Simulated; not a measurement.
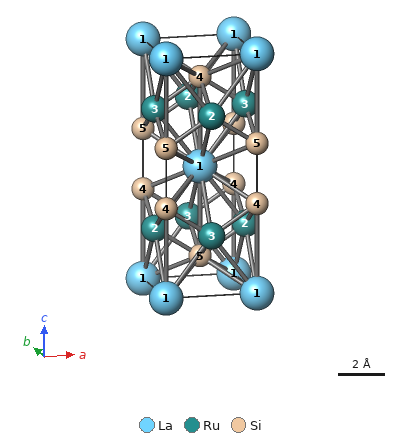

**Figure 1.** The structure as given in the input (ball-and-stick view of the cell 2 times as large as that of the calculation, set on its symmetry axes, seen slightly off an axis; atoms are numbered from 1 in the order of the input).

# Single-point calculation of LaRu₂Si₂

LaRu₂Si₂ (I4/mmm, 5 atoms in the cell), computed with DFT PBE, scalar-relativistic, plane waves, PAW, no spin polarisation.

The structure was built on a prototype by a generator; it need not be a known phase. Figures and captions count atoms from 1; the log counts them from 0 in places.

**What the program printed**
```
basis.fft_grid_basis auto: the FFT boxes are laid along the combinations [[1, 0, 1], [0, 1, 1], [0, 0, 1]] of the cell's own vectors, 4.088, 4.088 and 6.084 Å long. The dense box has 30×30×45 points. Along the cell's own vectors, as sized, it would have 45×45×45, 2.25 times as many. Of the 16 symmetry operations that the crystal satisfies within crystal.symmetry.tolerance (time reversal apart; of a slab, those that keep its plane) the dense box along the cell's own vectors carries 16, and the one as laid loses 12 of those. basis.fft_grid_basis: typed keeps the cell's own vectors: state it where this run's energies or levels are differenced outside the engine with another run's, or held beside a run that keeps those vectors.
Engine: dft, aarch64-unknown-linux-gnu
Pseudopotentials: kind: paw
Pseudopotential: La, paw, valence charge 11, recommended cutoff 420 eV (normal), La.paw
Pseudopotential: Ru, paw, valence charge 16, recommended cutoff 420 eV (normal), Ru.paw
Pseudopotential: Si, paw, valence charge 4, recommended cutoff 420 eV (normal), Si.paw
Functional definition: PBE
  parameter kappa = 0.804
  parameter beta = 0.06672455060314922
  exchange = pbe_x(kappa = kappa, mu = beta*pi^2/3)
  correlation = pbe_c(beta = beta)
Crystal: 5 atoms, lattice volume = 89.471 Å³
Basis set: ecut = 420 eV, 1749 PW (Γ), FFT grids on a1+a3, a2+a3, a3, exchange–correlation on 60×60×90 points (8 copies of the dense FFT grid, shifted against one another)
Bands: 31, of which v1, the nominal top of the filled ones, is band 26 counted from 1 (25 counted from 0)
Symmetry: 16 space group operations
Space group: I4/mmm (ITA 139), of the structure as read, at distance tolerance 4.5e-5 Å
k-points: 30 of 216
Non-local potential: La, projectors of the file, l = 0: 3, l = 1: 2, l = 2: 2, l = 3: 3
Non-local potential: Ru, projectors of the file, l = 0: 3, l = 1: 2, l = 2: 2, l = 3: 1
Non-local potential: Si, projectors of the file, l = 0: 2, l = 1: 2, l = 2: 2
PAW form: soft (Blöchl's): semilocal exchange-correlation on the pseudo side does not see the compensation charge
PAW one-centre angular grid: La, 590 points (default); XC on 64 Gauss nodes
PAW one-centre angular grid: Ru, 590 points (default); XC on 64 Gauss nodes
PAW one-centre angular grid: Si, 110 points (default); XC on 64 Gauss nodes
Initial density: superposition of atomic densities (neutral atoms: chi_scale 0, normalization atom), corrected by the library's trained network
Initial wavefunctions: pseudopotential atomic-orbital guess
Functional: x = pbe(κ = 0.804, μ = 0.2195149727645171), c = pbe(β = 0.06672455060314922)
SCF iter   1: F=—  HF=-19283.038031 eV  |F-HF|=—  |Δ(HF+E_count)|=         —  Δρ=2.05e-3  dr2=3.14e-3  ethr=1.77e-3  ⟨swp⟩=5.0  Hψ=3431  notcnv=0
preconditioner: auto → Kerker (q_TF=auto, 2.484 Å⁻¹)  [metal: Δε(μ)=0.014 eV  Ē_g=7.137 eV  σ=0.100 eV  W_gap=0.08  n_scr=32 (ndim 8)  ℏωp=22.6 eV  f_vac=0.000  D(μ)=3.58/eV (n_scr^D=32)]
SCF iter   2: F=—  HF=-19283.039314 eV  |F-HF|=—  |Δ(HF+E_count)|=   1.28e-3  Δρ=1.27e-3  dr2=1.46e-3  ethr=6.16e-6  ⟨swp⟩=2.0  Hψ=1905  notcnv=0
SCF iter   3: F=—  HF=-19283.039129 eV  |F-HF|=—  |Δ(HF+E_count)|=   1.85e-4  Δρ=4.49e-4  dr2=2.85e-4  ethr=2.87e-6  ⟨swp⟩=2.0  Hψ=1398  notcnv=0
SCF iter   4: F=—  HF=-19283.039105 eV  |F-HF|=—  |Δ(HF+E_count)|=   2.44e-5  Δρ=2.37e-4  dr2=6.75e-5  ethr=5.60e-7  ⟨swp⟩=1.0  Hψ=910  notcnv=0
SCF iter   5: F=—  HF=-19283.039088 eV  |F-HF|=—  |Δ(HF+E_count)|=   1.70e-5  Δρ=3.85e-5  dr2=1.26e-6  ethr=1.32e-7  ⟨swp⟩=2.2  Hψ=1195  notcnv=0
SCF iter   6: F=—  HF=-19283.039088 eV  |F-HF|=—  |Δ(HF+E_count)|=   6.53e-8  Δρ=1.21e-5  dr2=1.23e-7  ethr=2.47e-9  ⟨swp⟩=2.1  Hψ=1657  notcnv=0
SCF iter   7: F=-19283.039088 eV  HF=-19283.039088 eV  |F-HF|=3.49e-10  |Δ(HF+E_count)|=   5.81e-9  Δρ=2.71e-6  dr2=4.46e-9  ethr=1.96e-10  ⟨swp⟩=7.1  Hψ=3948  notcnv=0
SCF 1 converged in 7 iterations: F = -19283.039088 eV  dr2 = 4.46e-9
  greatest PAW one-centre occupation: 0.998 electrons in one spin orbital (limit 2), on the Ru atom at site 2 (counted from 0), in its partial waves of l = 0
```

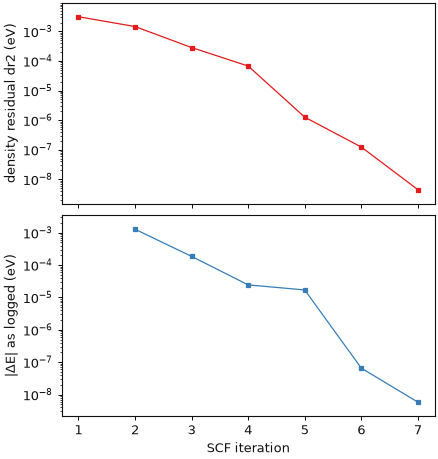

**Figure 2.** Convergence of the self-consistent field: density residual dr2 and size of the energy change against the SCF iteration. The residual falls at every step.

```
SCF converged after 7 iterations
Free energy (F): -19283.039088 eV
Harris-Foulkes:  -19283.039088 eV  (|F-HF|=3.49e-10)
Internal energy: -19283.020945 eV  (E = F + TS)
E sigma→0 (E₀):  -19283.030017 eV
Entropy (-TS):   -0.018143 eV (-3.629 meV/atom)
Fermi energy:    14.587776 eV
--- Per-component energies (eV) ---
  E_band       = -295.318901
  E_kinetic    = 1307.779193
  E_local      = -4631.955866  (includes V_loc(G=0)·N_el)
  E_nonlocal   = 834.300232
  E_hartree    = 1715.635129
  E_xc         = -633.635629
  E_vxc        = -723.238698  (∫ρ·V_xc dr)
  E_paw        = -13364.476107  (= ΣΔE_a)
  E_vpaw       = -513.474159  (= ΣTr[D̂ρ^β])
  E_aug_tail   = -0.000329  (compensation charges beyond the density's cutoff)
  E_ewald      = -4510.667569
  E_smearing   = -0.018143  (= −TS)
  E_closure    = -0.000000  (closes the sum)
  Σ components = -19283.039088   (vs F -19283.039088, Δ=0.00e0)
--- Forces (eV/Å), atoms counted from 1 ---
  atom   1  La     0.00000000     0.00000000     0.00000000
  atom   2  Ru    -0.00000000    -0.00000000     0.00000000
  atom   3  Ru     0.00000000     0.00000000     0.00000000
  atom   4  Si    -0.00000000    -0.00000000    -1.19830501
  atom   5  Si     0.00000000    -0.00000000     1.19830501
  max |Σ_I F_I| component: 6.27e-17 eV/Å
--- Stress (GPa, compression-positive) ---
        2.494043       0.000000       0.000000
        0.000000       2.494043      -0.000000
        0.000000      -0.000000      -8.320446
  P = ⅓ Tr σ = -1.1108 GPa (-11.108 kbar)
--- Band table (eV; the first three rows and the last of 30) ---
  k-point 0: bands = ["-57.5252", "-57.4777", "-27.6787", "-27.6787", "-27.5234", "-27.4624", "-27.4294", "-27.4294", "-17.5336", "-1.2968", "-1.2479", "-1.2479", "4.8260", "7.4130", "9.1177", "10.9648", "10.9648", "11.0621", "12.2379", "13.0636", "13.0636", "13.4199", "13.5266", "14.0306", "14.5139", "14.5139", "14.9802", "16.3245", "16.3245", "16.3368", "17.1186"]
  k-point 1: bands = ["-57.5192", "-57.4836", "-27.6876", "-27.6109", "-27.5155", "-27.5016", "-27.4697", "-27.4231", "-17.5193", "-1.3981", "-1.3417", "-1.2675", "5.3833", "7.4978", "9.6182", "10.3875", "11.3211", "11.5126", "11.8393", "11.9084", "13.3892", "13.4178", "13.4828", "14.1017", "14.1497", "14.5687", "14.6328", "15.3579", "16.4911", "16.6637", "17.1591"]
  k-point 2: bands = ["-57.5072", "-57.4953", "-27.7054", "-27.6441", "-27.4995", "-27.4844", "-27.4737", "-27.4105", "-17.4912", "-1.5872", "-1.5226", "-1.2137", "6.0391", "7.6602", "9.6650", "10.3812", "11.1048", "11.9656", "12.1169", "12.2385", "12.6440", "12.6714", "13.2670", "13.7377", "14.1051", "14.1538", "14.8104", "15.8453", "16.7529", "17.0002", "17.0430"]
  k-point 29: bands = ["-57.5252", "-57.4777", "-27.6787", "-27.6787", "-27.5239", "-27.4623", "-27.4294", "-27.4294", "-17.5302", "-1.3867", "-1.2394", "-1.2394", "5.7340", "6.3239", "9.6063", "10.6831", "10.6831", "11.0871", "11.4558", "12.2523", "12.8054", "12.8054", "14.5797", "14.9450", "15.3239", "15.3239", "16.3367", "16.5683", "16.7553", "16.9809", "16.9809"]
```

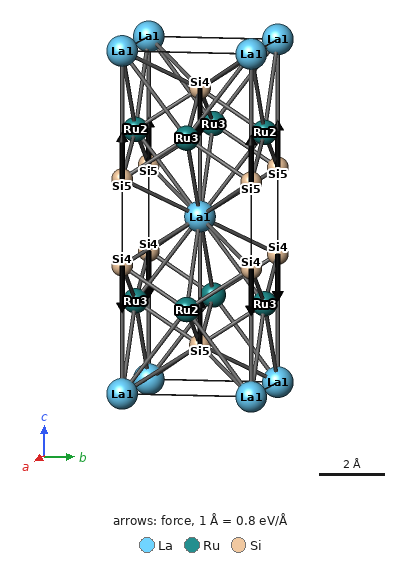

**Figure 3.** Forces on the atoms as black arrows (ball-and-stick view of the cell 2 times as large as that of the calculation, set on its symmetry axes, seen slightly off an axis; atoms are numbered from 1 in the order of the input). The largest act on Si4, Si5 (1.20 eV/Å). The geometry is not a stationary point of this energy.

This output came from the following input.

**Input**
```yaml
crystal:
  lattice:
    - [-2.04412088, 2.04412088, 5.35316804]
    - [2.04412088, -2.04412088, 5.35316804]
    - [2.04412088, 2.04412088, -5.35316804]
  atoms:
    - { symbol: La, position: [0.0, 0.0, 0.0] }
    - { symbol: Ru, position: [0.75, 0.25, 0.5] }
    - { symbol: Ru, position: [0.25, 0.75, 0.5] }
    - { symbol: Si, position: [0.374, 0.374, 0.0] }
    - { symbol: Si, position: [0.626, 0.626, 0.0] }
basis:
  ecutwfc: 420
kpoints:
  mp_grid: { grid: [6, 6, 6] }
hamiltonian:
  xc: pbe
scf:
  occupations: { method: gaussian, width: 0.1 }
output:
  forces: true
  stress: true
  eigenvalues: true
```

Run as:
```bash
dft run input.yaml --threads 8 --pin off --max-ram 14336MiB --backend cpu --events-out ev --progress --plain --runs-dir out
```

**Results in brief**

| quantity | value |
| --- | --- |
| outcome | converged |
| space group (tolerance 0.01 Å) | I4/mmm (139) |
| electrons treated | 51 |
| free energy | −19283.0391 eV |
| Fermi energy | 14.588 eV |
| gap on the k-point mesh | none (metallic) |
| pressure | −1.11 GPa |
| largest force (length of the vector) | 1.198 eV/Å |
| hardware | 8 threads of Arm Neoverse V2, 24 GiB of memory available, shared host |
| wall time | 0.7 s (CPU time 4.3 s) |
| peak memory | 0.53 GiB |
